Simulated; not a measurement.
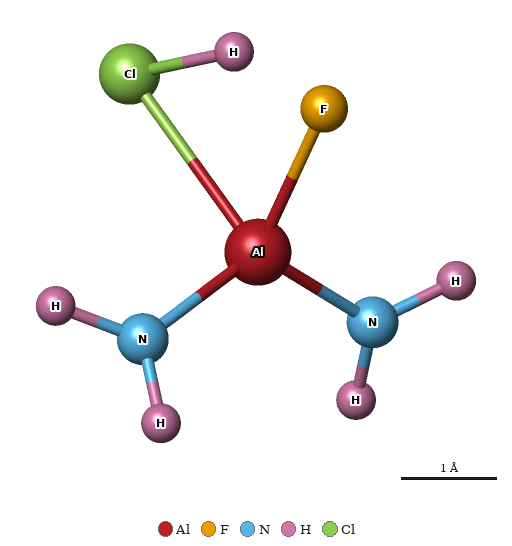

*The input geometry (ball-and-stick view, seen at a tilt). Sticks mark near contacts.*

## Molecular dynamics of AlN₂H₅ClF (part 1 of 3)

System: AlN₂H₅ClF.
Method: RKS PBE/def2-SVP.

It belongs to a series of runs on one base structure; here: dynamics from the highest image of the converged band.

**The input**
```yaml
crystal:
  periodic: [false, false, false]
  atoms:
    - { symbol: Al, position_ang: [0.028699, 0.107013, 0.071159] }
    - { symbol: F, position_ang: [0.84201, 0.562676, 1.617357] }
    - { symbol: "N", position_ang: [0.918133, 0.210353, -1.464618] }
    - { symbol: "N", position_ang: [-1.713281, 0.420356, 0.238531] }
    - { symbol: H, position_ang: [1.09204, -0.744964, 1.708066] }
    - { symbol: Cl, position_ang: [0.90604, -2.020956, 1.045824] }
    - { symbol: H, position_ang: [1.754087, -0.327405, -1.697222] }
    - { symbol: H, position_ang: [0.755402, 0.934162, -2.166774] }
    - { symbol: H, position_ang: [-2.171593, 0.689891, 1.110566] }
    - { symbol: H, position_ang: [-2.411637, 0.168976, -0.462789] }
basis:
  gaussian: { orbitals: def2-SVP }
hamiltonian:
  xc: pbe
md:
  timestep: 0.5
  n_steps: 200
  ensemble: nve
  temperature: 100.0
  initial_velocities: maxwell_boltzmann
  seed: 3371
```

Command:
```bash
dft run input.yaml --threads 2 --pin off --max-ram 3072MiB --backend cpu --events-out ev --progress --plain --runs-dir out
```

**Output**
```
Engine: dft, x86_64-unknown-linux-gnu
Functional definition: PBE
  parameter kappa = 0.804
  parameter beta = 0.06672455060314922
  exchange = pbe_x(kappa = kappa, mu = beta*pi^2/3)
  correlation = pbe_c(beta = beta)
1170 factors; their error is unknown
mean field evaluation 1: about -24859.0364 eV, gradient 9.4e1 eV
mean field evaluation 2: about -24791.6379 eV, gradient 1.7e2 eV
mean field evaluation 4: about -24876.3223 eV, gradient 1.3e1 eV
mean field evaluation 8: about -24876.6293 eV, gradient 4.7e-2 eV
mean field evaluation 16: about -24876.5663 eV, gradient 5.3e-5 eV
mean field -24876.56627996 eV, -914.1969488464 hartree, gradient 5.3e-5 eV, S^2 0.000000; 0 other end points of the search recorded, 0 dependent functions left out
the calculation of the forces begins
reference -24876.56632078 eV, -914.1969503463 hartree; 29, 29 occupied and 74, 74 virtual orbitals, 1170 factors
md step     0: t =     0.00 fs  T =   100.0 K  F+E_penalty+E_count = -24876.56627996 eV  E_kin = 0.103408 eV  conserved = -24876.46287196 eV  (27 SCF iters)
these checks for a lower state are left out or cut short: starts, cluster_reference, orbital_swaps, neighbouring_geometries, increment
1170 factors; their error is unknown
mean field -24876.56314810 eV, -914.1968337526 hartree, gradient 2.4e-5 eV, S^2 0.000000; 0 other end points of the search recorded, 0 dependent functions left out
the calculation of the forces begins
reference -24876.56318887 eV, -914.1968352508 hartree; 29, 29 occupied and 74, 74 virtual orbitals, 1170 factors
md step     1: t =     0.50 fs  T =    97.0 K  F+E_penalty+E_count = -24876.56314810 eV  E_kin = 0.100334 eV  conserved = -24876.46281408 eV  (29 SCF iters)
[... from here on the SCF iterations and repeated set-up lines of each step are left out, up to the last step ...]
md step     2: t =     1.00 fs  T =    89.2 K  F+E_penalty+E_count = -24876.55483717 eV  E_kin = 0.092247 eV  conserved = -24876.46259018 eV  (29 SCF iters)
md step     3: t =     1.50 fs  T =    79.9 K  F+E_penalty+E_count = -24876.54491401 eV  E_kin = 0.082617 eV  conserved = -24876.46229690 eV  (28 SCF iters)
md step     4: t =     2.00 fs  T =    73.3 K  F+E_penalty+E_count = -24876.53792596 eV  E_kin = 0.075830 eV  conserved = -24876.46209619 eV  (28 SCF iters)
md step     5: t =     2.50 fs  T =    72.4 K  F+E_penalty+E_count = -24876.53695026 eV  E_kin = 0.074840 eV  conserved = -24876.46211042 eV  (29 SCF iters)
md step     6: t =     3.00 fs  T =    76.8 K  F+E_penalty+E_count = -24876.54177443 eV  E_kin = 0.079446 eV  conserved = -24876.46232816 eV  (29 SCF iters)
md step     7: t =     3.50 fs  T =    83.6 K  F+E_penalty+E_count = -24876.54906335 eV  E_kin = 0.086449 eV  conserved = -24876.46261406 eV  (29 SCF iters)
md step     8: t =     4.00 fs  T =    88.5 K  F+E_penalty+E_count = -24876.55437483 eV  E_kin = 0.091563 eV  conserved = -24876.46281176 eV  (29 SCF iters)
md step     9: t =     4.50 fs  T =    88.7 K  F+E_penalty+E_count = -24876.55453626 eV  E_kin = 0.091696 eV  conserved = -24876.46284039 eV  (29 SCF iters)
md step    10: t =     5.00 fs  T =    83.4 K  F+E_penalty+E_count = -24876.54894319 eV  E_kin = 0.086228 eV  conserved = -24876.46271528 eV  (29 SCF iters)
md step    11: t =     5.50 fs  T =    74.4 K  F+E_penalty+E_count = -24876.53940533 eV  E_kin = 0.076896 eV  conserved = -24876.46250929 eV  (29 SCF iters)
md step    12: t =     6.00 fs  T =    64.6 K  F+E_penalty+E_count = -24876.52906208 eV  E_kin = 0.066757 eV  conserved = -24876.46230538 eV  (30 SCF iters)
md step    13: t =     6.50 fs  T =    57.0 K  F+E_penalty+E_count = -24876.52108539 eV  E_kin = 0.058918 eV  conserved = -24876.46216759 eV  (28 SCF iters)
md step    14: t =     7.00 fs  T =    53.7 K  F+E_penalty+E_count = -24876.51764010 eV  E_kin = 0.055508 eV  conserved = -24876.46213245 eV  (28 SCF iters)
md step    15: t =     7.50 fs  T =    55.2 K  F+E_penalty+E_count = -24876.51927767 eV  E_kin = 0.057069 eV  conserved = -24876.46220860 eV  (29 SCF iters)
md step    16: t =     8.00 fs  T =    60.4 K  F+E_penalty+E_count = -24876.52479244 eV  E_kin = 0.062416 eV  conserved = -24876.46237691 eV  (29 SCF iters)
md step    17: t =     8.50 fs  T =    66.7 K  F+E_penalty+E_count = -24876.53154354 eV  E_kin = 0.068954 eV  conserved = -24876.46258920 eV  (29 SCF iters)
md step    18: t =     9.00 fs  T =    71.1 K  F+E_penalty+E_count = -24876.53624764 eV  E_kin = 0.073477 eV  conserved = -24876.46277105 eV  (28 SCF iters)
md step    19: t =     9.50 fs  T =    70.9 K  F+E_penalty+E_count = -24876.53616878 eV  E_kin = 0.073330 eV  conserved = -24876.46283852 eV  (30 SCF iters)
md step    20: t =    10.00 fs  T =    65.4 K  F+E_penalty+E_count = -24876.53040747 eV  E_kin = 0.067671 eV  conserved = -24876.46273692 eV  (30 SCF iters)
md step    21: t =    10.50 fs  T =    56.3 K  F+E_penalty+E_count = -24876.52068244 eV  E_kin = 0.058193 eV  conserved = -24876.46248922 eV  (29 SCF iters)
md step    22: t =    11.00 fs  T =    47.1 K  F+E_penalty+E_count = -24876.51090186 eV  E_kin = 0.048689 eV  conserved = -24876.46221329 eV  (31 SCF iters)
md step    23: t =    11.50 fs  T =    41.8 K  F+E_penalty+E_count = -24876.50532844 eV  E_kin = 0.043261 eV  conserved = -24876.46206712 eV  (30 SCF iters)
md step    24: t =    12.00 fs  T =    42.6 K  F+E_penalty+E_count = -24876.50620351 eV  E_kin = 0.044064 eV  conserved = -24876.46213993 eV  (30 SCF iters)
md step    25: t =    12.50 fs  T =    48.4 K  F+E_penalty+E_count = -24876.51242103 eV  E_kin = 0.050038 eV  conserved = -24876.46238323 eV  (30 SCF iters)
md step    26: t =    13.00 fs  T =    55.7 K  F+E_penalty+E_count = -24876.52024179 eV  E_kin = 0.057591 eV  conserved = -24876.46265086 eV  (29 SCF iters)
md step    27: t =    13.50 fs  T =    60.6 K  F+E_penalty+E_count = -24876.52547678 eV  E_kin = 0.062671 eV  conserved = -24876.46280605 eV  (29 SCF iters)
md step    28: t =    14.00 fs  T =    60.7 K  F+E_penalty+E_count = -24876.52558843 eV  E_kin = 0.062792 eV  conserved = -24876.46279628 eV  (30 SCF iters)
md step    29: t =    14.50 fs  T =    56.0 K  F+E_penalty+E_count = -24876.52056690 eV  E_kin = 0.057913 eV  conserved = -24876.46265397 eV  (30 SCF iters)
md step    30: t =    15.00 fs  T =    48.4 K  F+E_penalty+E_count = -24876.51250390 eV  E_kin = 0.050050 eV  conserved = -24876.46245365 eV  (30 SCF iters)
md step    31: t =    15.50 fs  T =    40.8 K  F+E_penalty+E_count = -24876.50446715 eV  E_kin = 0.042197 eV  conserved = -24876.46227057 eV  (30 SCF iters)
md step    32: t =    16.00 fs  T =    35.9 K  F+E_penalty+E_count = -24876.49931082 eV  E_kin = 0.037151 eV  conserved = -24876.46215949 eV  (30 SCF iters)
md step    33: t =    16.50 fs  T =    35.4 K  F+E_penalty+E_count = -24876.49878146 eV  E_kin = 0.036632 eV  conserved = -24876.46214969 eV  (30 SCF iters)
md step    34: t =    17.00 fs  T =    39.4 K  F+E_penalty+E_count = -24876.50303379 eV  E_kin = 0.040790 eV  conserved = -24876.46224413 eV  (30 SCF iters)
md step    35: t =    17.50 fs  T =    46.6 K  F+E_penalty+E_count = -24876.51057735 eV  E_kin = 0.048157 eV  conserved = -24876.46242006 eV  (30 SCF iters)
md step    36: t =    18.00 fs  T =    54.2 K  F+E_penalty+E_count = -24876.51866371 eV  E_kin = 0.056037 eV  conserved = -24876.46262623 eV  (30 SCF iters)
md step    37: t =    18.50 fs  T =    59.3 K  F+E_penalty+E_count = -24876.52412633 eV  E_kin = 0.061339 eV  conserved = -24876.46278734 eV  (28 SCF iters)
md step    38: t =    19.00 fs  T =    59.7 K  F+E_penalty+E_count = -24876.52457403 eV  E_kin = 0.061750 eV  conserved = -24876.46282446 eV  (29 SCF iters)
md step    39: t =    19.50 fs  T =    55.0 K  F+E_penalty+E_count = -24876.51959044 eV  E_kin = 0.056894 eV  conserved = -24876.46269616 eV  (30 SCF iters)
md step    40: t =    20.00 fs  T =    47.3 K  F+E_penalty+E_count = -24876.51130394 eV  E_kin = 0.048861 eV  conserved = -24876.46244315 eV  (30 SCF iters)
md step    41: t =    20.50 fs  T =    40.1 K  F+E_penalty+E_count = -24876.50369203 eV  E_kin = 0.041499 eV  conserved = -24876.46219319 eV  (30 SCF iters)
md step    42: t =    21.00 fs  T =    37.2 K  F+E_penalty+E_count = -24876.50061183 eV  E_kin = 0.038519 eV  conserved = -24876.46209329 eV  (29 SCF iters)
md step    43: t =    21.50 fs  T =    40.0 K  F+E_penalty+E_count = -24876.50359616 eV  E_kin = 0.041391 eV  conserved = -24876.46220477 eV  (29 SCF iters)
md step    44: t =    22.00 fs  T =    46.9 K  F+E_penalty+E_count = -24876.51094283 eV  E_kin = 0.048487 eV  conserved = -24876.46245578 eV  (29 SCF iters)
md step    45: t =    22.50 fs  T =    54.2 K  F+E_penalty+E_count = -24876.51877759 eV  E_kin = 0.056078 eV  conserved = -24876.46269935 eV  (29 SCF iters)
md step    46: t =    23.00 fs  T =    58.5 K  F+E_penalty+E_count = -24876.52326062 eV  E_kin = 0.060444 eV  conserved = -24876.46281704 eV  (30 SCF iters)
md step    47: t =    23.50 fs  T =    57.7 K  F+E_penalty+E_count = -24876.52242270 eV  E_kin = 0.059646 eV  conserved = -24876.46277707 eV  (30 SCF iters)
md step    48: t =    24.00 fs  T =    52.3 K  F+E_penalty+E_count = -24876.51672785 eV  E_kin = 0.054105 eV  conserved = -24876.46262251 eV  (30 SCF iters)
md step    49: t =    24.50 fs  T =    44.5 K  F+E_penalty+E_count = -24876.50847377 eV  E_kin = 0.046046 eV  conserved = -24876.46242736 eV  (29 SCF iters)
md step    50: t =    25.00 fs  T =    37.1 K  F+E_penalty+E_count = -24876.50066151 eV  E_kin = 0.038401 eV  conserved = -24876.46226039 eV  (29 SCF iters)
md step    51: t =    25.50 fs  T =    32.6 K  F+E_penalty+E_count = -24876.49589950 eV  E_kin = 0.033730 eV  conserved = -24876.46216914 eV  (30 SCF iters)
md step    52: t =    26.00 fs  T =    32.3 K  F+E_penalty+E_count = -24876.49562333 eV  E_kin = 0.033447 eV  conserved = -24876.46217677 eV  (23 SCF iters)
md step    53: t =    26.50 fs  T =    36.2 K  F+E_penalty+E_count = -24876.49970990 eV  E_kin = 0.037428 eV  conserved = -24876.46228232 eV  (30 SCF iters)
md step    54: t =    27.00 fs  T =    42.6 K  F+E_penalty+E_count = -24876.50649941 eV  E_kin = 0.044041 eV  conserved = -24876.46245870 eV  (29 SCF iters)
md step    55: t =    27.50 fs  T =    48.9 K  F+E_penalty+E_count = -24876.51325088 eV  E_kin = 0.050600 eV  conserved = -24876.46265110 eV  (29 SCF iters)
md step    56: t =    28.00 fs  T =    52.5 K  F+E_penalty+E_count = -24876.51703389 eV  E_kin = 0.054250 eV  conserved = -24876.46278365 eV  (30 SCF iters)
md step    57: t =    28.50 fs  T =    51.4 K  F+E_penalty+E_count = -24876.51591960 eV  E_kin = 0.053135 eV  conserved = -24876.46278432 eV  (28 SCF iters)
md step    58: t =    29.00 fs  T =    45.9 K  F+E_penalty+E_count = -24876.51005990 eV  E_kin = 0.047431 eV  conserved = -24876.46262842 eV  (30 SCF iters)
md step    59: t =    29.50 fs  T =    38.3 K  F+E_penalty+E_count = -24876.50199577 eV  E_kin = 0.039619 eV  conserved = -24876.46237658 eV  (29 SCF iters)
md step    60: t =    30.00 fs  T =    32.4 K  F+E_penalty+E_count = -24876.49566873 eV  E_kin = 0.033506 eV  conserved = -24876.46216316 eV  (30 SCF iters)
md step    61: t =    30.50 fs  T =    31.2 K  F+E_penalty+E_count = -24876.49436792 eV  E_kin = 0.032252 eV  conserved = -24876.46211626 eV  (30 SCF iters)
md step    62: t =    31.00 fs  T =    35.3 K  F+E_penalty+E_count = -24876.49881720 eV  E_kin = 0.036554 eV  conserved = -24876.46226279 eV  (29 SCF iters)
md step    63: t =    31.50 fs  T =    42.8 K  F+E_penalty+E_count = -24876.50677228 eV  E_kin = 0.044263 eV  conserved = -24876.46250925 eV  (30 SCF iters)
md step    64: t =    32.00 fs  T =    50.0 K  F+E_penalty+E_count = -24876.51440686 eV  E_kin = 0.051690 eV  conserved = -24876.46271651 eV  (30 SCF iters)
md step    65: t =    32.50 fs  T =    53.8 K  F+E_penalty+E_count = -24876.51841527 eV  E_kin = 0.055623 eV  conserved = -24876.46279276 eV  (29 SCF iters)
md step    66: t =    33.00 fs  T =    52.9 K  F+E_penalty+E_count = -24876.51745982 eV  E_kin = 0.054731 eV  conserved = -24876.46272925 eV  (29 SCF iters)
md step    67: t =    33.50 fs  T =    48.2 K  F+E_penalty+E_count = -24876.51238129 eV  E_kin = 0.049805 eV  conserved = -24876.46257614 eV  (29 SCF iters)
md step    68: t =    34.00 fs  T =    41.7 K  F+E_penalty+E_count = -24876.50547590 eV  E_kin = 0.043075 eV  conserved = -24876.46240097 eV  (29 SCF iters)
md step    69: t =    34.50 fs  T =    36.0 K  F+E_penalty+E_count = -24876.49944985 eV  E_kin = 0.037189 eV  conserved = -24876.46226117 eV  (29 SCF iters)
md step    70: t =    35.00 fs  T =    33.2 K  F+E_penalty+E_count = -24876.49649295 eV  E_kin = 0.034298 eV  conserved = -24876.46219471 eV  (30 SCF iters)
md step    71: t =    35.50 fs  T =    34.3 K  F+E_penalty+E_count = -24876.49765048 eV  E_kin = 0.035431 eV  conserved = -24876.46221915 eV  (24 SCF iters)
md step    72: t =    36.00 fs  T =    38.9 K  F+E_penalty+E_count = -24876.50253325 eV  E_kin = 0.040203 eV  conserved = -24876.46233063 eV  (30 SCF iters)
md step    73: t =    36.50 fs  T =    45.3 K  F+E_penalty+E_count = -24876.50939191 eV  E_kin = 0.046892 eV  conserved = -24876.46250023 eV  (30 SCF iters)
md step    74: t =    37.00 fs  T =    51.2 K  F+E_penalty+E_count = -24876.51560131 eV  E_kin = 0.052929 eV  conserved = -24876.46267252 eV  (29 SCF iters)
md step    75: t =    37.50 fs  T =    53.9 K  F+E_penalty+E_count = -24876.51855495 eV  E_kin = 0.055780 eV  conserved = -24876.46277477 eV  (30 SCF iters)
md step    76: t =    38.00 fs  T =    52.3 K  F+E_penalty+E_count = -24876.51679490 eV  E_kin = 0.054050 eV  conserved = -24876.46274528 eV  (29 SCF iters)
md step    77: t =    38.50 fs  T =    46.8 K  F+E_penalty+E_count = -24876.51092277 eV  E_kin = 0.048347 eV  conserved = -24876.46257600 eV  (27 SCF iters)
md step    78: t =    39.00 fs  T =    40.0 K  F+E_penalty+E_count = -24876.50365605 eV  E_kin = 0.041315 eV  conserved = -24876.46234099 eV  (30 SCF iters)
md step    79: t =    39.50 fs  T =    35.3 K  F+E_penalty+E_count = -24876.49865258 eV  E_kin = 0.036482 eV  conserved = -24876.46217027 eV  (29 SCF iters)
md step    80: t =    40.00 fs  T =    35.2 K  F+E_penalty+E_count = -24876.49853933 eV  E_kin = 0.036373 eV  conserved = -24876.46216632 eV  (30 SCF iters)
md step    81: t =    40.50 fs  T =    39.7 K  F+E_penalty+E_count = -24876.50338487 eV  E_kin = 0.041058 eV  conserved = -24876.46232720 eV  (30 SCF iters)
md step    82: t =    41.00 fs  T =    46.6 K  F+E_penalty+E_count = -24876.51072323 eV  E_kin = 0.048172 eV  conserved = -24876.46255106 eV  (29 SCF iters)
md step    83: t =    41.50 fs  T =    52.6 K  F+E_penalty+E_count = -24876.51706726 eV  E_kin = 0.054351 eV  conserved = -24876.46271585 eV  (30 SCF iters)
md step    84: t =    42.00 fs  T =    55.1 K  F+E_penalty+E_count = -24876.51976446 eV  E_kin = 0.057009 eV  conserved = -24876.46275544 eV  (30 SCF iters)
md step    85: t =    42.50 fs  T =    53.6 K  F+E_penalty+E_count = -24876.51806013 eV  E_kin = 0.055383 eV  conserved = -24876.46267677 eV  (30 SCF iters)
md step    86: t =    43.00 fs  T =    48.9 K  F+E_penalty+E_count = -24876.51305896 eV  E_kin = 0.050529 eV  conserved = -24876.46253041 eV  (30 SCF iters)
md step    87: t =    43.50 fs  T =    43.1 K  F+E_penalty+E_count = -24876.50697885 eV  E_kin = 0.044604 eV  conserved = -24876.46237524 eV  (30 SCF iters)
md step    88: t =    44.00 fs  T =    38.7 K  F+E_penalty+E_count = -24876.50222862 eV  E_kin = 0.039970 eV  conserved = -24876.46225888 eV  (30 SCF iters)
md step    89: t =    44.50 fs  T =    37.2 K  F+E_penalty+E_count = -24876.50063267 eV  E_kin = 0.038420 eV  conserved = -24876.46221264 eV  (29 SCF iters)
```

The PBE/def2-SVP dynamics run behind this (10 atoms in its input) took 2.4 min (wall time) on 2 threads of AMD EPYC 9R45 (Zen 5), with a peak memory of 0.16 GiB. The host was shared with other jobs. The program was a development build.
